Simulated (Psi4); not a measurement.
# Run report: SiH3F, molecular dynamics (part 1 of 2)

- system: SiH3F, SMILES [H][Si]([H])([H])F
- method: M06-2X/cc-pVTZ, RKS (Psi4 1.11)

The geometry comes from this level: GFN2-xTB.

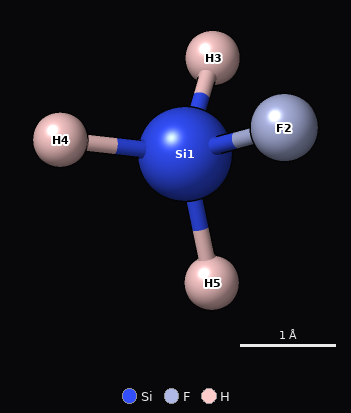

*The structure as given in the input (ball-and-stick view, seen at a tilt; atoms are numbered from 1 in the order of the input).*

## Input (run.py)
```python
import numpy as np
from ase.calculators.psi4 import Psi4
from ase.io import read
from ase import units
from ase.md.velocitydistribution import MaxwellBoltzmannDistribution, Stationary
from ase.md.verlet import VelocityVerlet

mol = read('fh3si.xyz')
calc = Psi4(atoms=mol, method='m06-2x', basis='cc-pVTZ', memory='1600MB', num_threads=1, charge=0, multiplicity=1, label='psi4-calc')
mol.calc = calc

MaxwellBoltzmannDistribution(mol, temperature_K=1000.0, rng=np.random.default_rng(42))
Stationary(mol)
dyn = VelocityVerlet(mol, 0.25 * units.fs)
def show():
    ep, ek = mol.get_potential_energy(), mol.get_kinetic_energy()
    print(f'step {dyn.nsteps:3d}  Epot {ep:14.6f}  Ekin {ek:9.6f}  Etot {ep + ek:14.6f} eV  T {mol.get_temperature():7.1f} K')
dyn.attach(show)
dyn.run(15)
```

## File fh3si.xyz
```
5
FH3Si
Si    -0.000700     0.001210    -0.093590
F      0.010860    -0.019140     1.511980
H      1.400270     0.011030    -0.482220
H     -0.709280     1.218920    -0.453380
H     -0.701150    -1.212020    -0.482790
```

Command:
```bash
python run.py
```

## What the program printed
```
gradient() will perform analytic gradient computation.

   => Loading Basis Set <=

    Name: CC-PVTZ
    Role: ORBITAL
    Keyword: BASIS

         ---------------------------------------------------------
                                   SCF
                              RKS Reference
                        1 Threads,   1525 MiB Core
         ---------------------------------------------------------

  ==> Geometry <==

    Molecular point group: c1
    Full point group: C1

    Geometry (in Angstrom), charge = 0, multiplicity = 1:

       Center              X                  Y                   Z               Mass
    ------------   -----------------  -----------------  -----------------  -----------------
         SI          -0.009681076077     0.017386883684    -0.566969202022    27.976926534650
         F            0.022361013825    -0.039090744209     0.984555999778    18.998403162730
         H            1.409032853613     0.010591914239    -1.000588501353     1.007825032230
         H           -0.813260889311     1.340993332819    -0.860582062364     1.007825032230
         H           -0.748553247426    -1.097344537866    -0.959692201905     1.007825032230

  Running in c1 symmetry.

  Rotational constants: A =      2.69784  B =      0.51081  C =      0.50244 [cm^-1]
  Rotational constants: A =  80879.15278  B =  15313.75955  C =  15062.76256 [MHz]
  Nuclear repulsion =   64.527103907095366

  Charge       = 0
  Multiplicity = 1
  Electrons    = 26
  Nalpha       = 13
  Nbeta        = 13

  ==> Algorithm <==

  SCF Algorithm Type is DF.
  DIIS enabled.
  MOM disabled.
  Fractional occupation disabled.
  Guess Type is SAD.
  Energy threshold   = 1.00e-08
  Density threshold  = 1.00e-08
  Integral threshold = 1.00e-12

  ==> Primary Basis <==

  Basis Set: CC-PVTZ
    Blend: CC-PVTZ
    Number of shells: 40
    Number of basis functions: 106
    Number of Cartesian functions: 119
    Spherical Harmonics?: true
    Max angular momentum: 3

  ==> DFT Potential <==

   => LibXC <=

    Version 7.1.2

   => Composite Functional: M06-2X <=

    Deriv               =              1
    GGA                 =           TRUE
    Meta                =           TRUE

    Exchange Hybrid     =           TRUE
    MP2 Hybrid          =          FALSE

   => Exchange Functionals <=

    1.0000   XC_HYB_MGGA_X_M06_2X

   => Exact (HF) Exchange <=

    0.5400               HF

   => Correlation Functionals <=

    1.0000   XC_MGGA_C_M06_2X

   => LibXC Density Thresholds  <==

    XC_MGGA_C_M06_2X:  1.00E-12
    XC_HYB_MGGA_X_M06_2X:  1.00E-15

   => Molecular Quadrature <=

    Radial Scheme          =       TREUTLER
    Pruning Scheme         =           NONE
    Nuclear Scheme         =       TREUTLER

    Blocking Scheme        =         OCTREE
    BS radius alpha        =              1
    Pruning alpha          =              1
    Radial Points          =             75
    Spherical Points       =            302
    Total Points           =         109246
    Total Blocks           =            884
    Max Points             =            256
    Max Functions          =            106
    Weights Tolerance      =       1.00E-15

   => Loading Basis Set <=

    Name: (CC-PVTZ AUX)
    Role: JKFIT
    Keyword: DF_BASIS_SCF

  ==> Integral Setup <==

  DFHelper Memory: AOs need 0.027 GiB; user supplied 0.396 GiB.
  SCF_SUBTYPE=INCORE selected. In-core MEM_DF algorithm will be used.
  Using in-core AOs.

  ==> MemDFJK: Density-Fitted J/K Matrices <==

    J tasked:                   Yes
    K tasked:                   Yes
    wK tasked:                   No
    Memory [MiB]:               405
    Algorithm:                 Core
    Schwarz Cutoff:           1E-12
    Mask sparsity (%):       0.0000
    Fitting Condition:        1E-10

   => Auxiliary Basis Set <=

  Basis Set: (CC-PVTZ AUX)
    Blend: CC-PVTZ-JKFIT
    Number of shells: 92
    Number of basis functions: 290
    Number of Cartesian functions: 346
    Spherical Harmonics?: true
    Max angular momentum: 4

  Cached 100.0% of DFT collocation blocks in 0.721 [GiB].

  Minimum eigenvalue in the overlap matrix is 2.1828530676E-03.
  Reciprocal condition number of the overlap matrix is 4.3372878045E-04.
    Using symmetric orthogonalization.

  ==> Pre-Iterations <==

  SCF Guess: Superposition of Atomic Densities via on-the-fly atomic UHF (no occupation information).

   -------------------------
    Irrep   Nso     Nmo
   -------------------------
     A        106     106
   -------------------------
    Total     106     106
   -------------------------

  ==> Iterations <==

                           Total Energy        Delta E     RMS |[F,P]|

   @DF-RKS iter SAD:  -390.72848241492267   -3.90728e+02   0.00000e+00
   @DF-RKS iter   1:  -391.12882802155366   -4.00346e-01   3.44023e-03 DIIS/ADIIS
   @DF-RKS iter   2:  -391.13300111736686   -4.17310e-03   3.53551e-03 DIIS/ADIIS
   @DF-RKS iter   3:  -391.16866078219965   -3.56597e-02   3.87807e-04 DIIS/ADIIS
   @DF-RKS iter   4:  -391.16914698310569   -4.86201e-04   5.86325e-05 DIIS
   @DF-RKS iter   5:  -391.16916667230640   -1.96892e-05   8.17018e-06 DIIS
   @DF-RKS iter   6:  -391.16916723042152   -5.58115e-07   1.48089e-06 DIIS
   @DF-RKS iter   7:  -391.16916724850086   -1.80793e-08   2.35438e-07 DIIS
   @DF-RKS iter   8:  -391.16916724900221   -5.01359e-10   3.80722e-08 DIIS
   @DF-RKS iter   9:  -391.16916724901313   -1.09139e-11   6.50164e-09 DIIS
  Energy and wave function converged.

  ==> Post-Iterations <==

   Electrons on quadrature grid:
      Ntotal   =   26.0000048115 ; deviation = 4.811e-06

    Orbital Energies [Eh]
    ---------------------

    Doubly Occupied:

       1A    -67.061015     2A    -25.225967     3A     -5.584081
       4A     -3.896252     5A     -3.893500     6A     -3.893118
       7A     -1.339133     8A     -0.654129     9A     -0.551031
      10A     -0.548902    11A     -0.530944    12A     -0.414434
      13A     -0.394500

    Virtual:

      14A      0.029134    15A      0.084656    16A      0.097456
      17A      0.115689    18A      0.215816    19A      0.218379
      20A      0.234827    21A      0.275226    22A      0.280606
      23A      0.324552    24A      0.335646    25A      0.341405
      26A      0.424523    27A      0.533507    28A      0.569040
      29A      0.602732    30A      0.680956    31A      0.758422
      32A      0.783427    33A      0.790759    34A      0.893642
      35A      0.905093    36A      0.936751    37A      0.951096
      38A      0.964300    39A      1.030974    40A      1.045622
      41A      1.048645    42A      1.090052    43A      1.124511
      44A      1.249516    45A      1.265916    46A      1.277196
      47A      1.339343    48A      1.357347    49A      1.396691
      50A      1.428965    51A      1.509326    52A      1.549403
      53A      1.649476    54A      1.764457    55A      2.150924
      56A      2.162183    57A      2.298009    58A      2.307759
      59A      2.474020    60A      2.502385    61A      2.525405
      62A      2.605054    63A      2.811099    64A      2.874472
      65A      2.879010    66A      3.092785    67A      3.189723
      68A      3.198249    69A      3.285840    70A      3.330964
      71A      3.334720    72A      3.494286    73A      3.568063
      74A      3.594943    75A      3.628891    76A      3.676175
      77A      3.686565    78A      3.695708    79A      3.813850
      80A      3.838105    81A      3.886726    82A      3.982732
      83A      3.996208    84A      4.008985    85A      4.091394
      86A      4.105758    87A      4.183746    88A      4.517040
      89A      4.666621    90A      4.801065    91A      4.806609
      92A      5.122340    93A      5.583865    94A      6.920965
      95A      6.922286    96A      6.935620    97A      6.938605
      98A      6.941775    99A      6.948112   100A      7.029197
     101A      8.376582   102A      8.385183   103A      8.647780
     104A      8.656708   105A      8.776112   106A     11.127087

    Final Occupation by Irrep:
              A
    DOCC [    13 ]
    NA   [    13 ]
    NB   [    13 ]

  @DF-RKS Final Energy:  -391.16916724901313

   => Energetics <=

    Nuclear Repulsion Energy =             64.5271039070953663
    One-Electron Energy =                -670.7811019669336474
    Two-Electron Energy =                 230.5624705243037056
    DFT Exchange-Correlation Energy =     -15.4776397134785562
    Empirical Dispersion Energy =           0.0000000000000000
    VV10 Nonlocal Energy =                  0.0000000000000000
    Total Energy =                       -391.1691672490131282

Computation Completed

Properties will be evaluated at   0.000000,   0.000000,   0.000000 [a0]

Properties computed using the SCF density matrix

 Multipole Moments:

 ------------------------------------------------------------------------------------
     Multipole            Electronic (a.u.)      Nuclear  (a.u.)        Total (a.u.)
 ------------------------------------------------------------------------------------

 L = 1.  Multiply by 2.5417464519 to convert [e a0] to [Debye]
 Dipole X            :          0.2086696           -0.1645332            0.0441364
 Dipole Y            :         -0.3512888            0.2755984           -0.0756904
 Dipole Z            :          3.0454973           -3.5856185           -0.5401212
 Magnitude           :                                                    0.5471818

 ------------------------------------------------------------------------------------

	total time  =          7 seconds =       0.12 minutes

         ------------------------------------------------------------
                                   SCF GRAD
         ------------------------------------------------------------

  ==> Geometry <==

    Molecular point group: c1
    Full point group: C1

    Geometry (in Angstrom), charge = 0, multiplicity = 1:

       Center              X                  Y                   Z               Mass
    ------------   -----------------  -----------------  -----------------  -----------------
         SI          -0.009681076077     0.017386883684    -0.566969202022    27.976926534650
         F            0.022361013825    -0.039090744209     0.984555999778    18.998403162730
         H            1.409032853613     0.010591914239    -1.000588501353     1.007825032230
         H           -0.813260889311     1.340993332819    -0.860582062364     1.007825032230
         H           -0.748553247426    -1.097344537866    -0.959692201905     1.007825032230

  Nuclear repulsion =   64.527103907095366

  ==> Basis Set <==
```

Cost: the Psi4 run behind this (5 atoms in its input) took 1.9 min on one thread of Intel Xeon 6975P-C (Granite Rapids). The host was shared, so the time is rough.
